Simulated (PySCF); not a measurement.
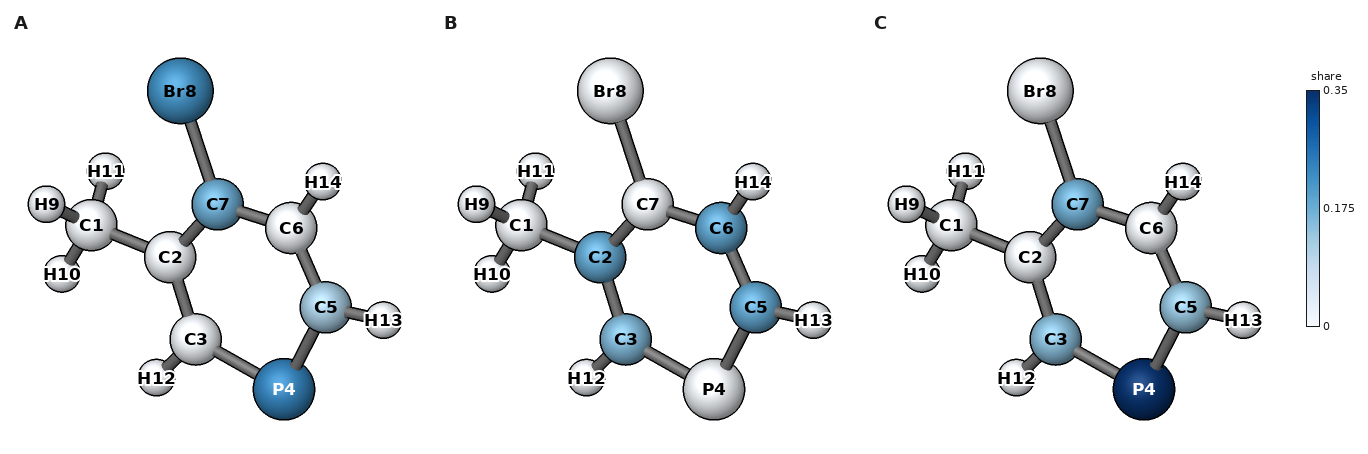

Each panel colours the atoms by their Löwdin share in one orbital (up to four of the largest shares; other atoms are shown as zero). The geometry was computed by an optimisation with GFN2-xTB. No frequency run is at hand to confirm it as a minimum. Method: CAM-B3LYP/def2-SVPD (PySCF 2.14.0).

### The panels show the HOMO, LUMO, LUMO+1, in some order. Which is which?

A: HOMO, −8.10 eV; P4 0.23, Br8 0.22, C7 0.17, C5 0.12
B: LUMO+1, 0.09 eV; C6 0.18, C5 0.18, C2 0.18, C3 0.15
C: LUMO, −0.67 eV; P4 0.35, C7 0.17, C3 0.15, C5 0.14

The geometry is semi-empirical. Around Br, P such bond lengths and angles can be off by a tenth of an ångström or more and by several degrees, and values that hang on the shape move with them.

Cost: the TDDFT CAM-B3LYP/def2-SVPD run behind this (14 atoms in its input) took 53 s of wall time on one thread of Arm Neoverse V2, with a peak memory of 1 GiB. The host was shared, so the time is rough.
